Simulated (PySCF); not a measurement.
**Run report: C3H8GeS, spin–spin coupling calculation**

- system: C3H8GeS, SMILES [CH3][GeH2][C](C)=S
- method: wB97X-D/cc-pVDZ indirect spin-spin coupling, non-relativistic, gas phase (PySCF 2.14.0)

The run did not end well. The geometry comes from this level: GFN2-xTB.

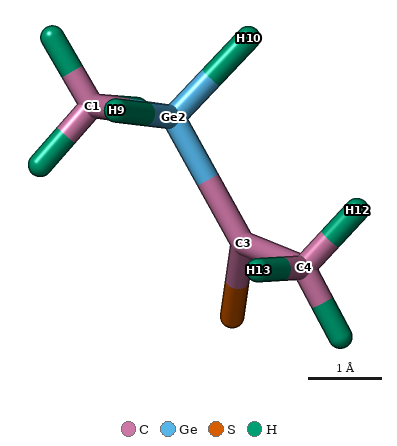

*The input geometry (stick view, seen at a tilt; atoms are numbered from 1 in the order of the input). Sticks mark near contacts.*

### What the run reported

- outcome: not converged
- total energy: −2594.297375 hartree
- HOMO: −7.57 eV
- LUMO: −0.08 eV
- dipole moment: 1.89 D
- hardware: 1 CPU thread, shared host
- wall time: 4.2 s
- peak memory: 0.63 GiB

### Diagnosis

Some settings of this run were drawn to be unusual or wrong. The run did not converge. At least one of its steps failed, so the values that rest on that step are not results. Spin–orbit coupling is left out, which matters for the heavy atoms.

### Input file
```
{"job": {"kind": "j", "xc": "wB97X-D", "basis": "cc-pVDZ", "scf": {"max_cycle": 3}}, "charge": 0, "multiplicity": 1}
C     -2.155505    -0.508623     0.710510
Ge    -0.775696     0.296358    -0.424188
C      1.029167    -0.203225     0.211743
C      2.209863     0.376090    -0.474850
S      1.193988    -1.227667     1.460681
H     -3.151769    -0.225408     0.381617
H     -2.026535    -0.189154     1.741858
H     -2.075824    -1.592605     0.680009
H     -0.849360     1.802439    -0.458827
H     -0.887105    -0.140881    -1.862871
H      3.144099    -0.003368    -0.064556
H      2.157236     0.153072    -1.542518
H      2.183052     1.463459    -0.376336
```

The first line tells a small driver script what to run in PySCF; the rest is the geometry in Å.

Launch command:
```bash
OMP_NUM_THREADS=1 python <driver script> task.json out
```

### What the program printed
```
final grid: 101384 points
cycle   1  E = -2594.2341088502  dE = -1.469e-01  |g| = 4.376e-01  |ddm| = 6.154e+00
cycle   2  E = -2594.2135917310  dE =  2.052e-02  |g| = 5.652e-01  |ddm| = 1.825e+00
cycle   3  E = -2594.2973750227  dE = -8.378e-02  |g| = 6.180e-02  |ddm| = 9.375e-01
SCF not converged, last energy = -2594.2973750227
```

Hardware used: one thread of Arm Neoverse V1. The machine was shared with other jobs.
